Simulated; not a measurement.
# Simulated STM of Au(111)-(2x2)-Sb surface alloy

What would an STM show on Au(111)-(2x2)-Sb surface alloy at several biases?

Program: an electronic-structure code. Level of theory: plane-wave DFT, LDA, built-in PAW, in the first sound run; inputs show where later runs differ. Results are calculated unless marked as measured.

## 1. The structure

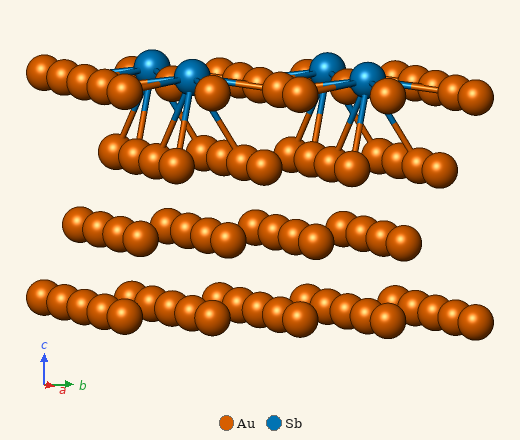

The cell as given, from the side, with the c axis up (gold orange, antimony blue). 2×2×1 cells are drawn. Bonds to atoms that aren't drawn are left out. Some periodic images of atoms are drawn too.

The cell holds 16 atoms: 15 Au and 1 Sb. Cell: a = 5.770 Å, b = 5.770 Å, c = 24.415 Å, α = 90.0°, β = 90.0°, γ = 60.0°. Vacuum lies along c.

## 2. Relaxation

The structure is relaxed first, because levels and dipoles at a surface follow the positions of the outer atoms.

input.yaml

```yaml
crystal:
  lattice:
    - [5.7699913345, 0.0, 0.0]
    - [2.8849956672, 4.9969590753, 0.0]
    - [0.0, 0.0, 24.4147672949]
  atoms:
    - { symbol: Au, position: [0.0, 0.0, 0.3481499495] }
    - { symbol: Au, position: [0.0, 0.5, 0.3481499495] }
    - { symbol: Au, position: [0.5, 0.0, 0.3481499495] }
    - { symbol: Au, position: [0.5, 0.5, 0.3481499495] }
    - { symbol: Au, position: [0.16666667, 0.16666667, 0.4446320936] }
    - { symbol: Au, position: [0.16666667, 0.66666667, 0.4446320936] }
    - { symbol: Au, position: [0.66666667, 0.16666667, 0.4446320936] }
    - { symbol: Au, position: [0.66666667, 0.66666667, 0.4446320936] }
    - { symbol: Au, position: [0.33333333, 0.33333333, 0.5411142378] }
    - { symbol: Au, position: [0.33333333, 0.83333333, 0.5411142378] }
    - { symbol: Au, position: [0.83333333, 0.33333333, 0.5411142378] }
    - { symbol: Au, position: [0.83333333, 0.83333333, 0.5411142378] }
    - { symbol: Au, position: [0.0, 0.0, 0.637596382] }
    - { symbol: Au, position: [0.0, 0.5, 0.637596382] }
    - { symbol: Au, position: [0.5, 0.0, 0.637596382] }
    - { symbol: Sb, position: [0.5, 0.5, 0.6518500505] }
kpoints:
  mp_grid: { grid: [6, 6, 1] }
hamiltonian:
  xc: lda
scf:
  occupations: { method: fermi_dirac, width: 0.1 }
  convergence: { dr2_threshold: 1.0e-08 }
efield:
  axis: 3
  dipole_correction: true
  ramp_position: 0.97
  ramp_width: 0.06
relax:
  f_tol: 0.015
  max_steps: 90
  constraints: [{ sites: [0, 1, 2, 3, 4, 5, 6, 7] }]
output:
  write_potential: true
  write_density: true
  volumetric_format: npy
```

Launch:

```
> dft run input.yaml --threads 4 --pin off --max-ram 12288MiB --backend cpu --events-out ev --progress --plain --runs-dir out
```

Numbers of over 12 decimals in the logs are rounded to 6 here.

What it wrote:

```text
Engine: dft, aarch64-unknown-linux-gnu
Pseudopotentials: kind: paw
Pseudopotential: Au, paw, valence charge 19, recommended cutoff 420 eV (normal), Au.paw
Pseudopotential: Sb, paw, valence charge 15, recommended cutoff 420 eV (normal), Sb.paw
Functional definition: SPW92
  exchange = slater_x
  correlation = pw_c
Crystal: 16 atoms, lattice volume = 703.937 Å³
Basis set: ecut = 420 eV, 13821 PW (Γ)
Bands: 180, of which v1, the nominal top of the filled ones, is band 150 counted from 1 (149 counted from 0)
Symmetry: 6 space group operations
Space group: P3m1 (ITA 156), of the structure as read, at distance tolerance 8.9e-5 Å
k-points: 7 of 36 (time reversal used)
Non-local potential: Au, projectors of the file, l = 0: 3, l = 1: 2, l = 2: 2, l = 3: 1
Non-local potential: Sb, projectors of the file, l = 0: 2, l = 1: 2, l = 2: 2, l = 3: 2
PAW form: soft (Blöchl's): semilocal exchange-correlation on the pseudo side does not see the compensation charge
PAW frozen core: Au, regenerated for the run's functional, and the local potential with it (the file was generated under x = pbe(κ = 0.804, μ = 0.219515), c = pbe(β = 0.066725))
PAW frozen core: Sb, regenerated for the run's functional, and the local potential with it (the file was generated under x = pbe(κ = 0.804, μ = 0.219515), c = pbe(β = 0.066725))
PAW one-centre angular grid: Au, 590 points (default); XC on 64 Gauss nodes
PAW one-centre angular grid: Sb, 590 points (default); XC on 64 Gauss nodes
Initial density: superposition of atomic densities (neutral atoms: chi_scale 0, normalization atom), corrected by the library's trained network
Initial wavefunctions: pseudopotential atomic-orbital guess
Functional: x = slater, c = lda
SCF iter   1: F=—  HF=-199306.459981 eV  |F-HF|=—  |Δ(HF+E_count)|=         —  Δρ=6.01e-3  dr2=1.35e0  ethr=1.77e-3  p=0.037 e·Å  D=9.44e-3 V/Å  ΔV_dip=-0.23 eV  dr2_dipole=2.74e-1  V_vac-E_F(+/−)=4.77/5.00 eV  ⟨swp⟩=8.3  Hψ=5637  notcnv=0  defer=79
efield: sawtooth ramp at fractional position 0.9700 (set: `efield.ramp_position`, or a place that a band, a saddle search or an elastic batch's reference lends), width 0.0600; the density the first Hamiltonian is built on has a dipole p = 0.037 e·Å; the dipole correction subtracts the counter field D = 9.44e-3 V/Å, which shifts the + side's vacuum level by -0.23 eV against the − side's; the planar-averaged density in the ramp window peaks in size at 1.8e-5 e/Å³
preconditioner: auto → LDOS  [metal: Δε(μ)=0.162 eV  Ē_g=8.791 eV  σ=0.100 eV  W_gap=0.38  n_scr=150 (ndim 8)  ℏωp=18.2 eV  f_vac=0.562  D(μ)=6.59/eV (n_scr^D=28)  β→1.0]
SCF iter   2: F=—  HF=-199306.399932 eV  |F-HF|=—  |Δ(HF+E_count)|=   6.00e-2  Δρ=4.89e-3  dr2=2.48e-1  ethr=4.49e-4  p=0.120 e·Å  D=3.07e-2 V/Å  ΔV_dip=-0.75 eV  dr2_dipole=5.33e-3  V_vac-E_F(+/−)=5.00/5.76 eV  ⟨swp⟩=2.0  Hψ=2016  notcnv=0  defer=112
SCF iter   3: F=—  HF=-199306.343959 eV  |F-HF|=—  |Δ(HF+E_count)|=   5.60e-2  Δρ=1.26e-3  dr2=5.44e-2  ethr=8.28e-5  p=0.095 e·Å  D=2.43e-2 V/Å  ΔV_dip=-0.59 eV  dr2_dipole=9.26e-3  V_vac-E_F(+/−)=4.93/5.53 eV  ⟨swp⟩=2.1  Hψ=1906  notcnv=0  defer=112
SCF iter   4: F=—  HF=-199306.337878 eV  |F-HF|=—  |Δ(HF+E_count)|=   6.08e-3  Δρ=4.35e-4  dr2=4.61e-3  ethr=1.81e-5  p=0.104 e·Å  D=2.66e-2 V/Å  ΔV_dip=-0.65 eV  dr2_dipole=5.86e-4  V_vac-E_F(+/−)=4.95/5.60 eV  ⟨swp⟩=2.0  Hψ=1711  notcnv=0  defer=112
SCF iter   5: F=—  HF=-199306.337243 eV  |F-HF|=—  |Δ(HF+E_count)|=   6.35e-4  Δρ=1.09e-4  dr2=2.23e-4  ethr=1.54e-6  p=0.105 e·Å  D=2.71e-2 V/Å  ΔV_dip=-0.66 eV  dr2_dipole=3.42e-5  V_vac-E_F(+/−)=4.96/5.62 eV  ⟨swp⟩=2.0  Hψ=1736  notcnv=0  defer=112
SCF iter   6: F=—  HF=-199306.337240 eV  |F-HF|=—  |Δ(HF+E_count)|=   3.04e-6  Δρ=2.69e-5  dr2=7.18e-6  ethr=7.43e-8  p=0.105 e·Å  D=2.71e-2 V/Å  ΔV_dip=-0.66 eV  dr2_dipole=4.42e-7  V_vac-E_F(+/−)=4.95/5.62 eV  ⟨swp⟩=2.0  Hψ=1774  notcnv=0  defer=112
SCF iter   7: F=—  HF=-199306.337389 eV  |F-HF|=—  |Δ(HF+E_count)|=   1.49e-4  Δρ=9.79e-6  dr2=8.24e-7  ethr=2.39e-9  p=0.105 e·Å  D=2.70e-2 V/Å  ΔV_dip=-0.66 eV  dr2_dipole=1.29e-7  V_vac-E_F(+/−)=4.95/5.61 eV  ⟨swp⟩=2.1  Hψ=2286  notcnv=0  defer=110
SCF iter   8: F=—  HF=-199306.337389 eV  |F-HF|=—  |Δ(HF+E_count)|=   7.04e-7  Δρ=3.71e-6  dr2=2.22e-7  ethr=2.75e-10  p=0.105 e·Å  D=2.70e-2 V/Å  ΔV_dip=-0.66 eV  dr2_dipole=1.37e-8  V_vac-E_F(+/−)=4.95/5.61 eV  ⟨swp⟩=2.6  Hψ=2203  notcnv=0  defer=110
SCF iter   9: F=-199306.337389 eV  HF=-199306.337389 eV  |F-HF|=4.10e-9  |Δ(HF+E_count)|=   3.41e-8  Δρ=9.27e-7  dr2=9.30e-9  ethr=3.33e-12  p=0.105 e·Å  D=2.70e-2 V/Å  ΔV_dip=-0.66 eV  dr2_dipole=1.65e-9  V_vac-E_F(+/−)=4.95/5.61 eV  ⟨swp⟩=8.9  Hψ=9606  notcnv=0
SCF 1 converged in 9 iterations: F = -199306.337389 eV  dr2 = 9.30e-9
  greatest PAW one-centre occupation: 1.003 electrons in one spin orbital (limit 2), on the Au atom at site 4 (counted from 0), in its partial waves of l = 0
relax step   1: F+E_penalty+E_count = -199306.33738941 eV  Δ(F+E_penalty+E_count) = +0.000e0 eV  max|allowed force component| = 2.155e-1 eV/Å  Δτ_max = 0.0000 Å  (9 SCF iters, accepted)
Initial density: handed on by an earlier stage of this run
Initial wavefunctions: those handed on with the density
iter 1 solved again at ethr=7.79e-5 eV; its pass at ethr=3.10e-3 eV (dr2=2.34e-1 eV) is discarded
SCF iter   1: F=—  HF=-199306.395399 eV  |F-HF|=—  |Δ(HF+E_count)|=         —  Δρ=5.87e-3  dr2=2.29e-1  ethr=7.79e-5  p=0.105 e·Å  D=2.70e-2 V/Å  ΔV_dip=-0.66 eV  dr2_dipole=1.33e-3  V_vac-E_F(+/−)=4.94/5.60 eV  ⟨swp⟩=2.0  Hψ=5392  notcnv=0  defer=111
efield: sawtooth ramp at fractional position 0.9700 (set: `efield.ramp_position`, or a place that a band, a saddle search or an elastic batch's reference lends), width 0.0600; the density the first Hamiltonian is built on has a dipole p = 0.105 e·Å; the dipole correction subtracts the counter field D = 2.70e-2 V/Å, which shifts the + side's vacuum level by -0.66 eV against the − side's; the planar-averaged density in the ramp window peaks in size at 1.1e-5 e/Å³
preconditioner: auto → LDOS  [metal: Δε(μ)=0.041 eV  Ē_g=9.018 eV  σ=0.100 eV  W_gap=0.10  n_scr=150 (ndim 8)  ℏωp=18.2 eV  f_vac=0.568  D(μ)=8.01/eV (n_scr^D=40)  β→1.0]
SCF iter   2: F=—  HF=-199306.381063 eV  |F-HF|=—  |Δ(HF+E_count)|=   1.43e-2  Δρ=3.78e-3  dr2=2.40e-1  ethr=7.62e-5  p=0.084 e·Å  D=2.16e-2 V/Å  ΔV_dip=-0.53 eV  dr2_dipole=4.16e-2  V_vac-E_F(+/−)=5.07/5.60 eV  ⟨swp⟩=2.3  Hψ=2170  notcnv=0  defer=111
[...]
SCF 3 converged in 9 iterations: F = -199306.372067 eV  dr2 = 1.50e-9
relax step   3: F+E_penalty+E_count = -199306.37206702 eV  Δ(F+E_penalty+E_count) = -3.468e-2 eV  max|allowed force component| = 4.570e-2 eV/Å  Δτ_max = 0.0951 Å  (9 SCF iters, accepted)
SCF iter   1: F=—  HF=-199306.373024 eV  |F-HF|=—  |Δ(HF+E_count)|=         —  Δρ=3.79e-4  dr2=1.04e-3  ethr=5.72e-6  p=0.102 e·Å  D=2.62e-2 V/Å  ΔV_dip=-0.64 eV  dr2_dipole=5.10e-7  V_vac-E_F(+/−)=4.97/5.61 eV  ⟨swp⟩=3.1  Hψ=2893  notcnv=0  defer=112
efield: sawtooth ramp at fractional position 0.9700 (set: `efield.ramp_position`, or a place that a band, a saddle search or an elastic batch's reference lends), width 0.0600; the density the first Hamiltonian is built on has a dipole p = 0.102 e·Å; the dipole correction subtracts the counter field D = 2.62e-2 V/Å, which shifts the + side's vacuum level by -0.64 eV against the − side's; the planar-averaged density in the ramp window peaks in size at 4.0e-6 e/Å³
preconditioner: auto → LDOS  [metal: Δε(μ)=0.091 eV  Ē_g=8.978 eV  σ=0.100 eV  W_gap=0.22  n_scr=150 (ndim 8)  ℏωp=18.2 eV  f_vac=0.566  D(μ)=7.83/eV (n_scr^D=40)  β→1.0]
SCF iter   2: F=—  HF=-199306.372977 eV  |F-HF|=—  |Δ(HF+E_count)|=   4.72e-5  Δρ=2.30e-4  dr2=8.30e-4  ethr=3.47e-7  p=0.100 e·Å  D=2.58e-2 V/Å  ΔV_dip=-0.63 eV  dr2_dipole=1.10e-4  V_vac-E_F(+/−)=4.98/5.61 eV  ⟨swp⟩=2.3  Hψ=2415  notcnv=0  defer=112
SCF iter   3: F=—  HF=-199306.372802 eV  |F-HF|=—  |Δ(HF+E_count)|=   1.74e-4  Δρ=4.66e-5  dr2=2.76e-5  ethr=2.77e-7  p=0.101 e·Å  D=2.60e-2 V/Å  ΔV_dip=-0.63 eV  dr2_dipole=4.74e-7  V_vac-E_F(+/−)=4.98/5.61 eV  ⟨swp⟩=2.0  Hψ=1905  notcnv=0  defer=112
SCF iter   4: F=—  HF=-199306.372824 eV  |F-HF|=—  |Δ(HF+E_count)|=   2.15e-5  Δρ=1.89e-5  dr2=4.64e-6  ethr=9.21e-9  p=0.101 e·Å  D=2.59e-2 V/Å  ΔV_dip=-0.63 eV  dr2_dipole=2.59e-7  V_vac-E_F(+/−)=4.98/5.61 eV  ⟨swp⟩=3.0  Hψ=2484  notcnv=0  defer=112
SCF iter   5: F=—  HF=-199306.372963 eV  |F-HF|=—  |Δ(HF+E_count)|=   1.40e-4  Δρ=5.38e-6  dr2=5.03e-7  ethr=1.55e-9  p=0.101 e·Å  D=2.59e-2 V/Å  ΔV_dip=-0.63 eV  dr2_dipole=7.91e-8  V_vac-E_F(+/−)=4.98/5.61 eV  ⟨swp⟩=2.1  Hψ=1733  notcnv=0  defer=112
SCF iter   6: F=—  HF=-199306.372963 eV  |F-HF|=—  |Δ(HF+E_count)|=   7.28e-9  Δρ=1.52e-6  dr2=4.46e-8  ethr=1.68e-10  p=0.101 e·Å  D=2.59e-2 V/Å  ΔV_dip=-0.63 eV  dr2_dipole=7.66e-9  V_vac-E_F(+/−)=4.98/5.61 eV  ⟨swp⟩=2.0  Hψ=1755  notcnv=0  defer=112
SCF iter   7: F=-199306.372963 eV  HF=-199306.372963 eV  |F-HF|=1.43e-9  |Δ(HF+E_count)|=   1.15e-8  Δρ=4.71e-7  dr2=2.76e-9  ethr=3.33e-12  p=0.101 e·Å  D=2.59e-2 V/Å  ΔV_dip=-0.63 eV  dr2_dipole=4.18e-10  V_vac-E_F(+/−)=4.98/5.61 eV  ⟨swp⟩=10.4  Hψ=8790  notcnv=0
SCF 4 converged in 7 iterations: F = -199306.372963 eV  dr2 = 2.76e-9
relax step   4: F+E_penalty+E_count = -199306.37296338 eV  Δ(F+E_penalty+E_count) = -8.964e-4 eV  max|allowed force component| = 7.671e-3 eV/Å  Δτ_max = 0.0272 Å  (7 SCF iters, accepted)
NSCF: frozen V_eff on 7 k-points
the band table was solved once a step of the walk had ended and its energy, with any forces and stress, was formed, with the checks that follow a solve (5888 applications of the Hamiltonian). They found nothing against the state; the energy, forces and stress were not computed again (output.eigenvalues in the input reference)
WARN: The output density's exchange-correlation potential varies sharply where the density is thin. Do not read a vacuum level from v_tot or v_xc, or from such a field of the output density. On a cell that repeats whose density bears no net charge and no dipole along the vacuum's axis use v_es (v_loc + v_h of the components); under efield.dipole_correction with no amplitude use v_es + v_field, which holds any externa [...]
SCF converged after 7 iterations
Free energy (F): -199306.372963 eV
Harris-Foulkes:  -199306.372963 eV  (|F-HF|=1.43e-9)
Internal energy: -199306.129065 eV  (E = F + TS)
E sigma→0 (E₀):  -199306.251014 eV
Entropy (-TS):   -0.243898 eV (-15.244 meV/atom)
Fermi energy:    4.610608 eV
Dipole field:    D = 0.025852 V/Å  (p = 0.100571 e·Å, saw-weighted, corrected)
Work function:   Φ+ = 4.9777 eV   Φ− = 5.6089 eV
Levels:          The Fermi level and band energies are counted from a zero that moves with the ramp; work functions are not
--- Per-component energies (eV) ---
  E_band       = -7894.414672
  E_kinetic    = 9280.190951
  E_local      = -477041.606849  (includes V_loc(G=0)·N_el)
  E_nonlocal   = 1587.765741
  E_hartree    = 234248.411819
  E_xc         = -3532.361916
  E_vxc        = -4214.456124  (∫ρ·V_xc dr)
  E_paw        = -145779.806577  (= ΣΔE_a)
  E_vpaw       = -6004.997971  (= ΣTr[D̂ρ^β])
  E_aug_tail   = 0.020149  (compensation charges beyond the density's cutoff)
  E_efield     = 0.001300  (sawtooth field / dipole correction)
  E_vefield    = 1.827967  (∫n·V_field dr)
  E_ewald      = 181922.856729
  E_core_change = 8.399588  (= ΣΔE_core)
  E_smearing   = -0.243898  (= −TS)
  E_closure    = -0.000000  (closes the sum)
  Σ components = -199306.372963   (vs F -199306.372963, Δ=0.00e0)
--- Forces (eV/Å), atoms counted from 1 ---
  atom   1  Au    -0.02348548    -0.01355935     0.10969286
  atom   2  Au    -0.00000000     0.02711870     0.10969286
  atom   3  Au     0.02348548    -0.01355935     0.10969286
  atom   4  Au     0.00000000    -0.00000000     0.12925888
  atom   5  Au    -0.00000000    -0.00000000     0.03001646
  atom   6  Au    -0.00824592     0.00476079    -0.16403226
  atom   7  Au     0.00000000    -0.00952157    -0.16403226
  atom   8  Au     0.00824592     0.00476079    -0.16403226
  atom   9  Au    -0.00532380    -0.00307370    -0.00198017
  atom  10  Au    -0.00000000     0.00614740    -0.00198017
  atom  11  Au     0.00532380    -0.00307370    -0.00198017
  atom  12  Au    -0.00000000    -0.00000000    -0.00216744
  atom  13  Au    -0.00377629    -0.00218024     0.00654699
  atom  14  Au    -0.00000000     0.00436049     0.00654699
  atom  15  Au     0.00377629    -0.00218024     0.00654699
  atom  16  Sb     0.00000000     0.00000000    -0.00767073
  max |Σ_I F_I| component: 1.19e-4 eV/Å
--- Band table (eV; the first three rows and the last of 7) ---
  k-point 0: bands = [... 146 lower, 3.2955, 4.0539, 4.5178, 4.7401, 4.7401, 5.4227, 5.4832, 5.4832, ... 26 higher]
  k-point 1: bands = [... 146 lower, 3.3344, 3.7296, 4.3216, 4.5373, 4.6317, 4.6956, 5.0993, 5.4963, ... 26 higher]
  k-point 2: bands = [... 146 lower, 3.6514, 3.7171, 3.7469, 4.6331, 4.6654, 5.2261, 5.7550, 5.8300, ... 26 higher]
  k-point 6: bands = [... 146 lower, 2.9595, 3.4065, 3.4904, 4.5414, 5.2841, 5.4429, 5.6873, 6.4185, ... 26 higher]
--- Relaxed structure (4 steps of the walk, 3 accepted, 0 SCFs on fresh bases) ---
  F+E_penalty+E_count = -199306.37296338 eV   max|allowed force component| = 7.671e-3 eV/Å
  atoms:
    - { symbol: Au, position: [0.0, 0.0, 0.3481499495] }
    - { symbol: Au, position: [2.7755575615628914e-17, 0.500000, 0.3481499495] }
    - { symbol: Au, position: [0.500000, 0.0, 0.3481499495] }
    - { symbol: Au, position: [0.500000, 0.5, 0.3481499495] }
    - { symbol: Au, position: [0.166667, 0.166667, 0.444632] }
    - { symbol: Au, position: [0.166667, 0.666667, 0.444632] }
    - { symbol: Au, position: [0.666667, 0.166667, 0.444632] }
    - { symbol: Au, position: [0.666667, 0.666667, 0.444632] }
    - { symbol: Au, position: [0.335090, 0.335090, 0.539318] }
    - { symbol: Au, position: [0.335090, 0.829820, 0.539318] }
    - { symbol: Au, position: [0.829820, 0.335090, 0.539318] }
    - { symbol: Au, position: [0.833333, 0.833333, 0.538795] }
    - { symbol: Au, position: [-0.000372605, -0.000372605, 0.634661] }
    - { symbol: Au, position: [-0.000372605, 0.500745, 0.634661] }
    - { symbol: Au, position: [0.500745, -0.000372605, 0.634661] }
    - { symbol: Sb, position: [0.500000, 0.5, 0.646842] }
```

It took 89 s on 4 threads of Arm Neoverse V2, shared host; peak memory 2.7 GiB; 5.8 min of CPU time.

The steps of the relaxation:

```
step  energy less that of the first step (eV)  largest force component (eV/Å)
   1                                   0.0000                          0.2155
   2                                   0.0098                          0.2928
   3                                  -0.0347                          0.0457
   4                                  -0.0356                          0.0077
```

Relaxation step 2 was tried and not accepted.

Forces are held to the 6 operations that the run works with; a distortion that breaks them can't arise in this run.

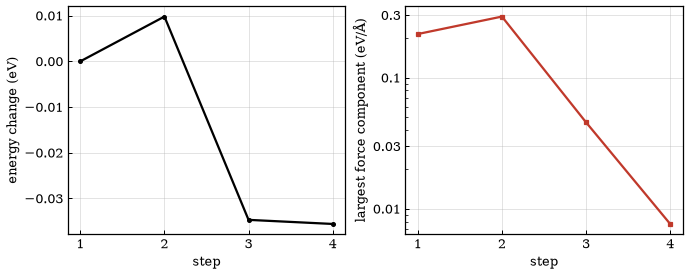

Energy and largest force along the relaxation.

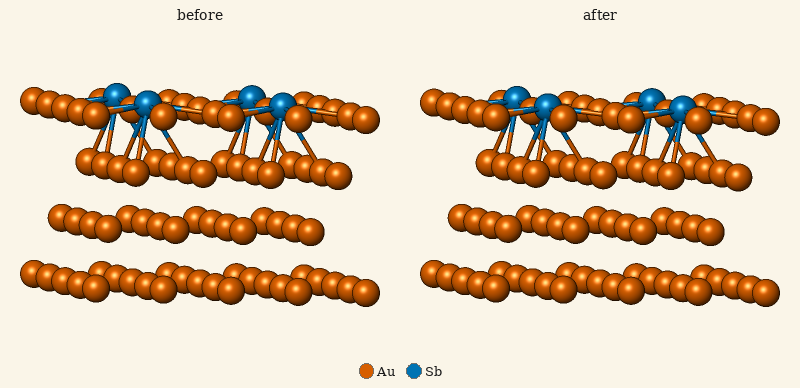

Before and after, at one scale. Bonds to atoms that aren't drawn are left out.

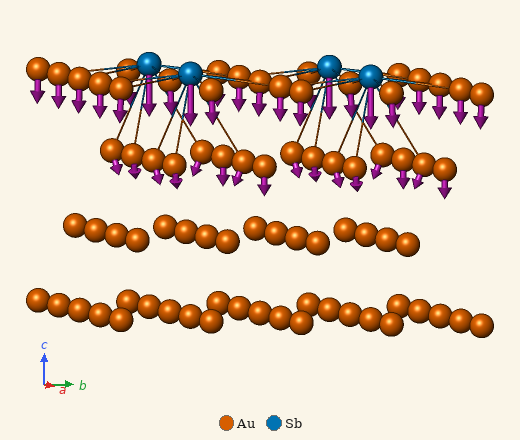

Displacements in the relaxation, exaggerated; the longest in the cell stands for 0.12 Å. Bonds to atoms that aren't drawn are left out. 2×2×1 cells are drawn. Some periodic images of atoms are drawn too.

The atoms that moved most (Å):

```
atom      dx      dy      dz  length
Sb16   0.000   0.000  -0.122   0.122
Au13  -0.003  -0.002  -0.072   0.072
Au15   0.003  -0.002  -0.072   0.072
Au14   0.000   0.004  -0.072   0.072
Au12   0.000   0.000  -0.057   0.057
 Au9   0.015   0.009  -0.044   0.047
Au10   0.000  -0.018  -0.044   0.047
Au11  -0.015   0.009  -0.044   0.047
```

This step gave:

```
energy at zero smearing        : -199306.2510 eV
work function, upper face      : 4.978 eV
work function, lower face      : 5.609 eV
dipole along the normal        : 0.1006 e·Å
step between the vacuum levels : -0.6312 eV
```

The relaxation took 4 steps and lowered the energy by 0.036 eV; the largest force on the free atoms ends at 0.0077 eV/Å.

The work function of the upper face is 4.98 eV.

[end of part 1 of 3]

[Logs are printed without paths, hosts, clocks, repeated set-up lines and the standing remarks that a program may print on its own settings, such as how far it seeks lower states.]

[Hosts, paths, dates, database ids (printed as entryN), source tags and the programs' standing remarks are cut or masked in the printed files.]
